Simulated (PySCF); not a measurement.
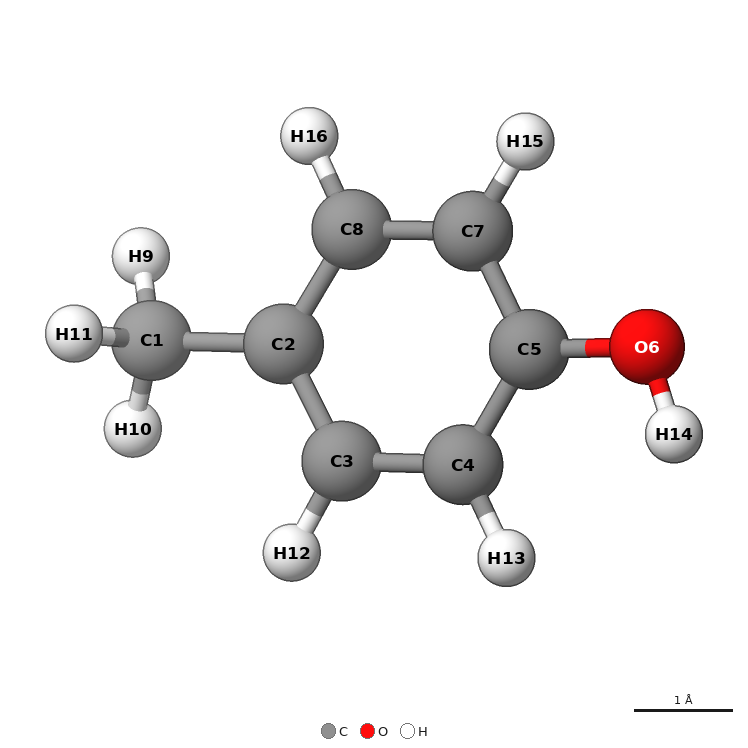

Computed geometry: PBE0-D3(BJ)/def2-SVP optimisation. No frequency run is at hand to confirm it as a minimum.

Estimate the angles C2–C1–H9, C2–C1–H10, C2–C1–H11, C2–C3–C4, C2–C3–H12, C3–C2–C8, C3–C4–C5, C3–C4–H13, C4–C5–C7, C5–C4–H13, C5–C7–H15, O6–C5–C7.

```
    angle  degrees
 C2–C1–H9    111.5
C2–C1–H10    111.5
C2–C1–H11    111.3
 C2–C3–C4    121.6
C2–C3–H12    119.5
 C3–C2–C8    117.3
 C3–C4–C5    120.1
C3–C4–H13    120.0
 C4–C5–C7    119.1
C5–C4–H13    119.8
C5–C7–H15    118.7
 O6–C5–C7    118.1
```

Timing: the PBE0-D3(BJ)/def2-SVP geometry optimisation behind this (16 atoms in its input) needed 46 s of wall time on one thread (processor not recorded).
